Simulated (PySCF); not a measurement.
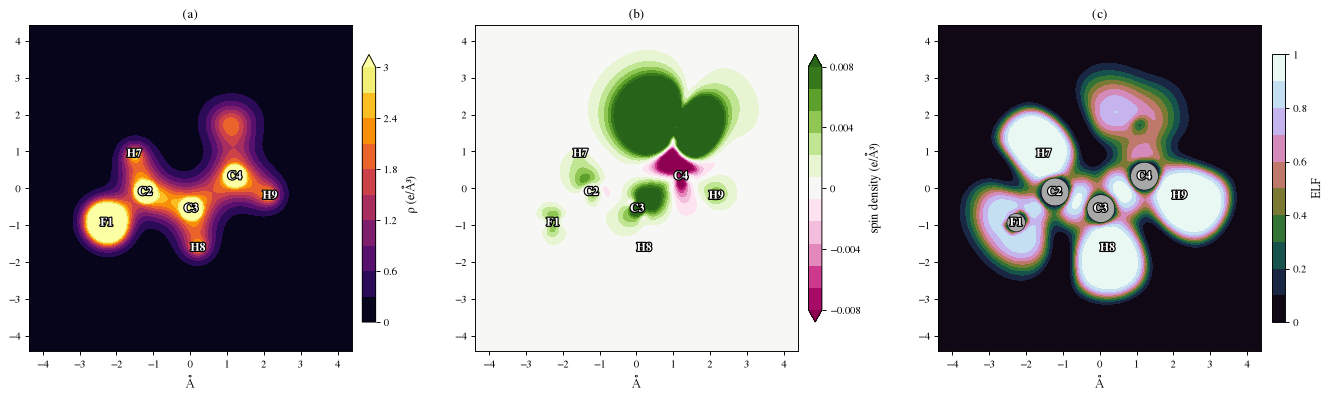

C₄H₅FN (doublet). (a) electron density; (b) spin density; (c) ELF on the plane of atoms F1, C2 and C3. Grey discs cover the atomic cores in the ELF map.

Geometry: GFN2-xTB.

The calculation used PySCF, UKS B3LYP, pcH-1 on C F H N, non-relativistic, mean-field spin-orbit, GIAO.

| atom | x (Å) | y (Å) | z (Å) |
| --- | --- | --- | --- |
| F | 2.8580 | 0.5775 | 0.0247 |
| C | 1.5159 | 0.5391 | 0.0612 |
| C | 0.8402 | -0.5210 | -0.3496 |
| C | -0.6308 | -0.6164 | -0.3017 |
| C | -1.4420 | 0.6109 | -0.2633 |
| N | -1.3690 | -0.1569 | 0.8842 |
| H | 1.0954 | 1.4570 | 0.4472 |
| H | 1.3744 | -1.3775 | -0.7317 |
| H | -1.0329 | -1.5366 | -0.7181 |
| H | -2.3525 | 0.8567 | -0.7700 |
| H | -0.8513 | 0.1699 | 1.6913 |

### Describe what can be read from this map.

Atoms in the plane: F, C and H.
C–C (1.32 Å): the density is about 2.4 e/Å³ at the midpoint; the ELF peaks at about 0.95 between the atoms; a short, multiple covalent bond.
C–F (1.34 Å): ρ at the midpoint is about 2.2 e/Å³; the ELF peaks at about 0.85 between the atoms, as expected for a shared but strongly polarised pair.
C–C (1.47 Å): the density is about 1.8 e/Å³ at the midpoint; the ELF peaks at about 0.95 between the atoms: a shared electron pair.
C–H (1.08 Å): the density is about 2.1 e/Å³ at the midpoint; the ELF climbs to about 1 towards the hydrogen, as it does in any bond to H: an ordinary covalent bond to hydrogen.
The ELF also peaks beside F1, away from the bonds: non-bonding electrons, paired or unpaired.
The unpaired spin (1 electron) lies mostly on C5 (about 0.6) and N6 (about 0.2), in electrons by Hirshfeld's partition.

The PySCF run behind this (11 atoms in its input) took 33 s of wall time on one thread of Intel Xeon at 2.7 GHz, with a peak memory of 0.79 GiB. The host was shared with other jobs.
